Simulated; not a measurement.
SiH2O: geometry relaxation

SiH2O, computed with B3LYP/def2-SVP, RKS.

Figures and captions count atoms from 1; the log counts them from 0 in places.

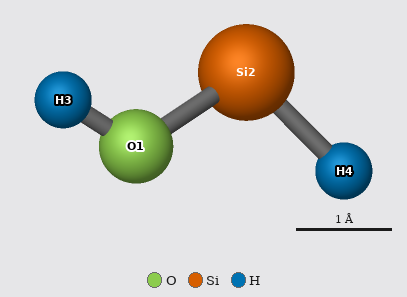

The input geometry (ball-and-stick view, seen at an oblique angle; atoms are numbered from 1 in the order of the input).

### The input
```yaml
crystal:
  periodic: [false, false, false]
  atoms:
    - symbol: O
      position_ang: [-0.615200, -0.884600, -0.276300]
    - symbol: Si
      position_ang: [0.283900, 0.245700, 0.493100]
    - symbol: H
      position_ang: [-1.564500, -0.765100, -0.338000]
    - symbol: H
      position_ang: [1.688800, -0.242600, 0.404400]
basis:
  gaussian:
    orbitals: def2-SVP
hamiltonian:
  xc: {name: B3LYP}
relax: {}
```

Run on 1 thread of Arm Neoverse V2, 24 GiB of memory available, shared host.

Run as:
```bash
dft run molecule.yaml --threads 1 --pin off --max-ram 3480MiB --events-out events.jsonl --progress --plain --runs-dir runs
```

### Output
```
The last accepted step is kept in runs//last_step.txt (removed where the run ends without a failure and the disk answers)
Functional definition: B3LYP
  name "B3LYP"
  parameter a0 = 0.2
  parameter ax = 0.72
  parameter ac = 0.81
  exchange = (1 - a0 - ax)*slater_x + ax*b88_x + a0*exact_x
  correlation = (1 - ac)*vwn_rpa_c + ac*lyp_c
422 factors; integrals over basis functions are off by at most 2.3e-4 eV
mean field evaluation 1: about -9948.5877 eV, gradient 4.9e1 eV
mean field evaluation 2: about -9928.3547 eV, gradient 1.1e2 eV
mean field evaluation 4: about -9952.9230 eV, gradient 2.0e0 eV
mean field evaluation 8: about -9952.9364 eV, gradient 3.1e-2 eV
mean field -9952.93645035 eV, -365.7636682078 hartree, gradient 4.8e-5 eV, S^2 0.000000; 0 other end points of the search recorded, 0 dependent functions left out
the calculation of the forces begins
reference -9952.93663453 eV, -365.7636749764 hartree; 12, 12 occupied and 30, 30 virtual orbitals, 422 factors
relax step   1: F+E_penalty+E_count = -9952.93645035 eV  Δ(F+E_penalty+E_count) = +0.000e0 eV  max|allowed force component| = 1.898e0 eV/Å  Δτ_max = 0.0000 Å  (22 SCF iters, accepted)
these checks for a lower state are left out or cut short: starts, cluster_reference, orbital_swaps, neighbouring_geometries, increment
422 factors; integrals over basis functions are off by at most 2.2e-4 eV
mean field evaluation 16: about -9953.0629 eV, gradient 5.7e-2 eV
mean field -9953.06246756 eV, -365.7682992548 hartree, gradient 3.2e-5 eV, S^2 0.000000; 0 other end points of the search recorded, 0 dependent functions left out
the calculation of the forces begins
reference -9953.06265210 eV, -365.7683060367 hartree; 12, 12 occupied and 30, 30 virtual orbitals, 422 factors
relax step   2: F+E_penalty+E_count = -9953.06246756 eV  Δ(F+E_penalty+E_count) = -1.260e-1 eV  max|allowed force component| = 6.431e-1 eV/Å  Δτ_max = 0.1128 Å  (21 SCF iters, accepted)
these checks for a lower state are left out or cut short: starts, cluster_reference, orbital_swaps, neighbouring_geometries, increment
422 factors; integrals over basis functions are off by at most 2.3e-4 eV
mean field -9953.07259341 eV, -365.7686713728 hartree, gradient 7.8e-6 eV, S^2 0.000000; 0 other end points of the search recorded, 0 dependent functions left out
the calculation of the forces begins
reference -9953.07277855 eV, -365.7686781766 hartree; 12, 12 occupied and 30, 30 virtual orbitals, 422 factors
relax step   3: F+E_penalty+E_count = -9953.07259341 eV  Δ(F+E_penalty+E_count) = -1.013e-2 eV  max|allowed force component| = 2.866e-1 eV/Å  Δτ_max = 0.0200 Å  (22 SCF iters, accepted)
these checks for a lower state are left out or cut short: starts, cluster_reference, orbital_swaps, neighbouring_geometries, increment
422 factors; integrals over basis functions are off by at most 2.3e-4 eV
mean field -9953.07777225 eV, -365.7688616919 hartree, gradient 1.3e-5 eV, S^2 0.000000; 0 other end points of the search recorded, 0 dependent functions left out
the calculation of the forces begins
reference -9953.07795757 eV, -365.7688685023 hartree; 12, 12 occupied and 30, 30 virtual orbitals, 422 factors
relax step   4: F+E_penalty+E_count = -9953.07777225 eV  Δ(F+E_penalty+E_count) = -5.179e-3 eV  max|allowed force component| = 1.113e-1 eV/Å  Δτ_max = 0.0207 Å  (22 SCF iters, accepted)
these checks for a lower state are left out or cut short: starts, cluster_reference, orbital_swaps, neighbouring_geometries, increment
422 factors; integrals over basis functions are off by at most 2.3e-4 eV
mean field evaluation 32: about -9953.0784 eV, gradient 1.7e-2 eV
mean field -9953.07836973 eV, -365.7688836489 hartree, gradient 1.1e-5 eV, S^2 0.000000; 0 other end points of the search recorded, 0 dependent functions left out
the calculation of the forces begins
reference -9953.07855511 eV, -365.7688904613 hartree; 12, 12 occupied and 30, 30 virtual orbitals, 422 factors
relax step   5: F+E_penalty+E_count = -9953.07836973 eV  Δ(F+E_penalty+E_count) = -5.975e-4 eV  max|allowed force component| = 9.484e-3 eV/Å  Δτ_max = 0.0082 Å  (22 SCF iters, accepted)
```

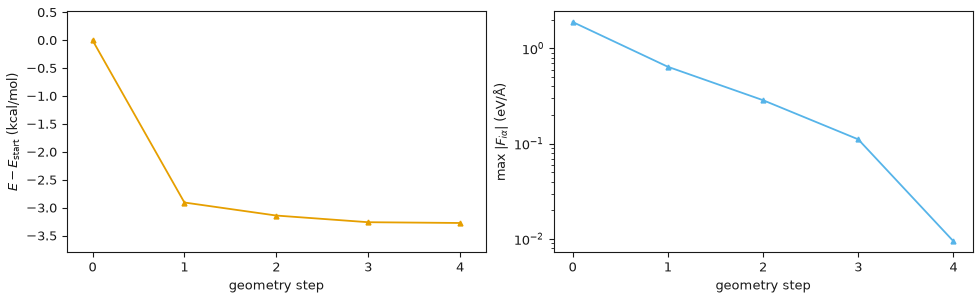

Progress of the relaxation, step by step (the first geometry is step 0 here and step 1 in the log).

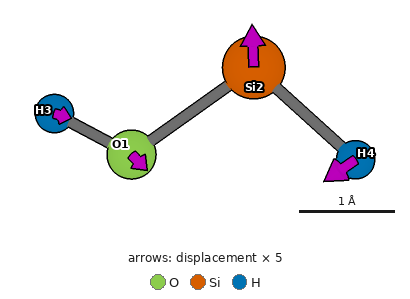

The starting structure with the displacements as pink arrows, magnified 5 times (ball-and-stick view, seen at a tilt). The two geometries are laid on each other by the best rigid fit. Si2 moves most after the best rigid fit: 0.093 Å. Largest moves by element: Si 0.093 Å, H 0.087 Å, O 0.051 Å. Distances before and after: Si2–H4 1.490 → 1.537 Å, O1–Si2 1.636 → 1.680 Å, O1–H3 0.959 → 0.968 Å. Among the angles that change: O1–Si2–H4 105.3° → 95.2°, Si2–O1–H3 119.2° → 113.4°. Over 4 geometry steps the energy falls by 3.27 kcal/mol. Largest force component: 1.9 eV/Å at the start, 0.0095 eV/Å at the end. (Atoms are counted from 1 in the order of the input.)

```
422 factors; integrals over basis functions are off by at most 2.3e-4 eV
mean field -9953.07836973 eV, -365.7688836489 hartree, gradient 1.1e-5 eV, S^2 0.000000; 1 other end points of the search recorded, 0 dependent functions left out
the calculation of the forces begins
reference -9953.07855511 eV, -365.7688904612 hartree; 12, 12 occupied and 30, 30 virtual orbitals, 422 factors
Total energy: -9953.07855511 eV, -365.7688904612 hartree
Atom 0 at    -0.567666    -0.903660    -0.281189 Å, force    -0.004420    -0.004608    -0.003175 eV/Å
Atom 1 at     0.244476     0.321808     0.531111 Å, force     0.009484     0.001035     0.001906 eV/Å
Atom 2 at    -1.523666    -0.763545    -0.331081 Å, force     0.003981     0.000631     0.000848 eV/Å
Atom 3 at     1.639856    -0.301203     0.364359 Å, force    -0.009045     0.002942     0.000421 eV/Å
Dipole moment:    -0.272756     0.049098    -0.009011 e Å
```

### Trajectory as extended XYZ (Å, eV, eV/Å), 5 frames, from step=1 to step=5
```
4
Properties=species:S:1:pos:R:3:forces:R:3 step=1 energy=-9952.93645
O    -0.6152   -0.8846   -0.2763    0.3445  -1.3061  -0.7019
Si    0.2839    0.2457    0.4931   -0.6173   1.8982   1.0023
H    -1.5645   -0.7651   -0.3380   -0.2722   0.2222   0.0911
H     1.6888   -0.2426    0.4044    0.5450  -0.8143  -0.3915
4
Properties=species:S:1:pos:R:3:forces:R:3 step=2 energy=-9953.06247
O    -0.5601   -0.8692   -0.2613   -0.2851  -0.6431  -0.4045
Si    0.2460    0.3331    0.5376    0.3160   0.4561   0.3055
H    -1.5179   -0.7908   -0.3453   -0.0799   0.1195   0.0552
H     1.6251   -0.3197    0.3522    0.0490   0.0675   0.0439
4
Properties=species:S:1:pos:R:3:forces:R:3 step=3 energy=-9953.07259
O    -0.5714   -0.8802   -0.2669    0.0060  -0.2866  -0.1677
Si    0.2529    0.3299    0.5373    0.0303   0.1523   0.0895
H    -1.5295   -0.7868   -0.3464   -0.0168   0.1258   0.0736
H     1.6409   -0.3096    0.3591   -0.0195   0.0085   0.0046
4
Properties=species:S:1:pos:R:3:forces:R:3 step=4 energy=-9953.07777
O    -0.5686   -0.8969   -0.2767    0.0006  -0.1113  -0.0659
Si    0.2461    0.3236    0.5325    0.0414   0.0655   0.0423
H    -1.5251   -0.7698   -0.3354   -0.0198   0.0378   0.0209
H     1.6406   -0.3035    0.3628   -0.0223   0.0080   0.0027
4
Properties=species:S:1:pos:R:3:forces:R:3 step=5 energy=-9953.07837
O    -0.5677   -0.9037   -0.2812   -0.0044  -0.0046  -0.0032
Si    0.2445    0.3218    0.5311    0.0095   0.0010   0.0019
H    -1.5237   -0.7635   -0.3311    0.0040   0.0006   0.0008
H     1.6399   -0.3012    0.3644   -0.0090   0.0029   0.0004
```

### Results in brief

```tsv
quantity	value
outcome	converged
total energy	−365.768890 hartree
basis functions	42
largest force	0.010 eV/Å
SCF solution under orbital rotations	stable
dipole moment	1.33 D
wall time	3.6 s
peak memory	0.094 GiB
```
